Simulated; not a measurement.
## Electronic structure of H2O2SSi (SMILES O=[Si](O)S) in real space

Input file:

```
basis:
  gaussian: {orbitals: def2-TZVPD}
crystal:
  periodic: [false, false, false]
  atoms:
    - {symbol: O, position_ang: [-0.772033, 1.059849, 0.998548]}
    - {symbol: O, position_ang: [-1.906347, -1.106448, -0.445363]}
    - {symbol: S, position_ang: [0.367903, 0.809220, -1.751525]}
    - {symbol: Si, position_ang: [-0.962153, 0.083036, -0.305628]}
    - {symbol: H, position_ang: [-1.330231, 0.842049, 1.755688]}
    - {symbol: H, position_ang: [0.812091, 1.798082, -0.942801]}
hamiltonian: {xc: pbe0}
output: {forces: true, orbitals: {seedname: orbitals}}
```

Command:

```sh
dft run input.yaml --threads 1 --pin off --max-ram 2610MiB --events-out events.jsonl --progress --plain --runs-dir runs
```

Geometry: PBE0-D3(BJ)/def2-SVP.

Method: isolated molecule in a Gaussian basis; Kohn-Sham density functional theory, functional PBE0.

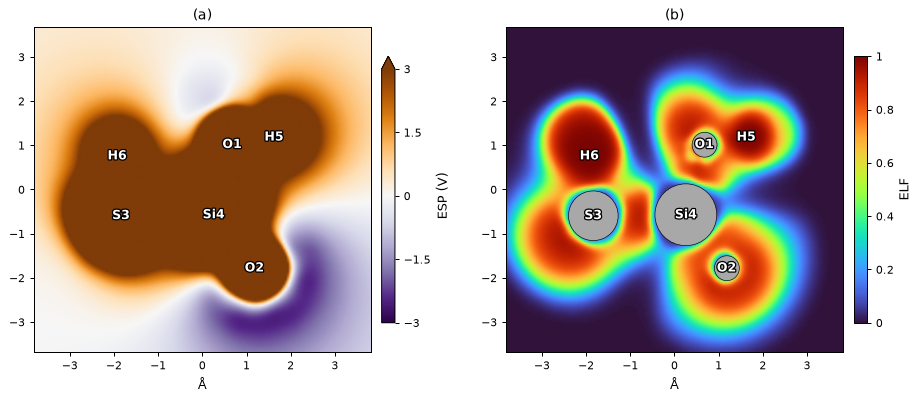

Figure 1. (a) molecular electrostatic potential; (b) electron localisation function on the molecular plane. Grey discs cover the atomic cores in the ELF map.

> Interpret the plot.

- The plane passes through O, S, Si and H nuclei.
- Si–O (1.53 Å): the ELF peaks at about 0.80 between the atoms; a short, strongly polar bond.
- Si–S (2.09 Å): the ELF peaks at about 0.90 between the atoms: a shared electron pair.
- O–H (0.97 Å): the ELF climbs to about 1 towards the hydrogen, as it does in any bond to H (an ordinary covalent bond to hydrogen).
- Si–O (1.64 Å): the ELF peaks at about 0.90 between the atoms, as expected for a shared but strongly polarised pair.
- S–H (1.35 Å): the ELF climbs to about 1 towards the hydrogen.
- The ELF also peaks beside O2, S3 and O1, away from the bonds: lone-pair regions.
- In this plane, outside the dense part of the molecule, the potential is most negative (−2.5 V) near O2.

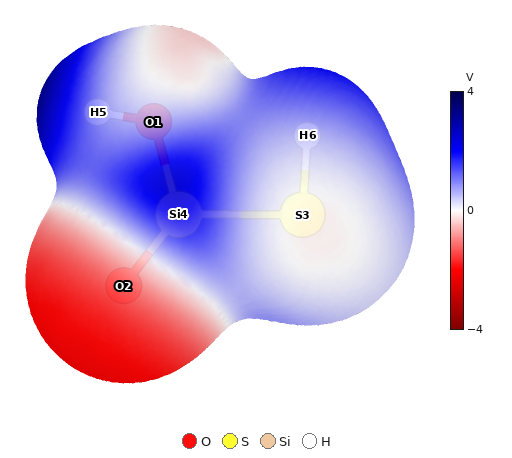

Figure 2. The molecular electrostatic potential painted on the density surface at 0.002 e/bohr³, seen across its widest extent; red is negative and blue positive.

> Where is the surface potential most negative and most positive?

The most negative region (about −2.2 V, or −51 kcal/mol for a unit charge) lies over O2, the most positive (about +3.2 V, or +74 kcal/mol for a unit charge) over H5. O2 is a likely acceptor of a hydrogen bond.

> How polar is the molecule by this calculation?

Its dipole moment is 3.83 D.

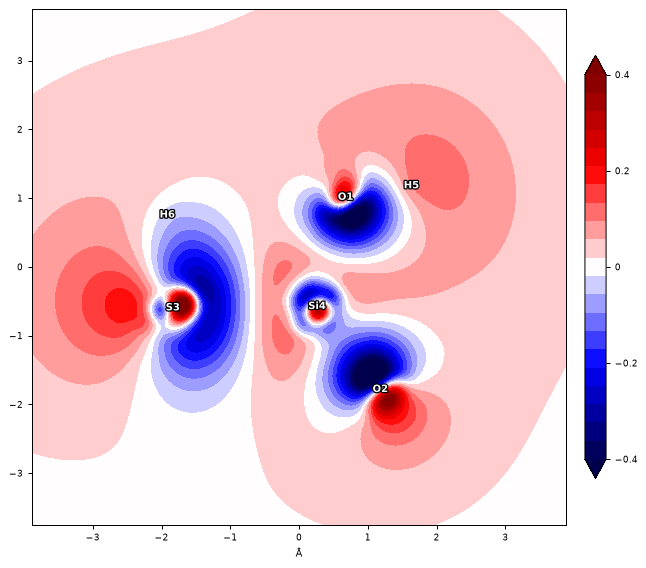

Figure 3. The LUMO on the molecular plane (values in Å⁻³ᐟ²; the overall sign is arbitrary).

> Where does this orbital lie, and at what energy?

It lies mainly on Si4 (about 50 %), S3 (about 20 %), H5 (about 10 %), O2 (about 10 %) and O1 (about 10 %); it is symmetric in the molecular plane (an in-plane orbital: σ, lone-pair or in-plane π type). Its energy is −1.43 eV.

The run behind this (6 atoms in its input) took 14 s (wall time) on one thread of Intel Xeon at 2.5 GHz (Skylake/Cascade Lake). The host was shared with other jobs. The program was a development build.
